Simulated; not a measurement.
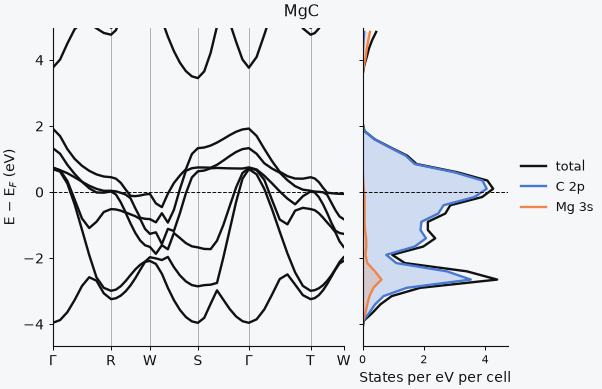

Band structure and density of states. Energies are counted from the Fermi level. The path runs straight from each named point to the next. The partial curves are projected on Löwdin-orthogonalised atomic shells.

Calculation on MgC, space group Immm, 4 atoms in the cell, a structure borrowed from another compound; a = 3.35 Å, b = 3.60 Å, c = 6.87 Å, α = 80.41°, β = 75.90°, γ = 117.70°.

Method: DFT with r2SCAN, PAW plane waves, no spin polarisation, 9×8×4 k mesh, cold smearing of 0.037 eV.

Is there a gap at the Fermi level?

Answer. A metal: 5 bands cross the Fermi level along this path.

What is the density of states at the Fermi level?

Answer. The density of states at the Fermi level is about 4.1 per eV and cell (mean within 0.25 eV), or 1 per atom.

The structure was built from a prototype or by substitution, so it need not be a known phase. The cell is at −18 GPa in this functional.

Run time: the run behind this (4 atoms in its input) took 31 s on one thread (processor not recorded). The program was a development build.
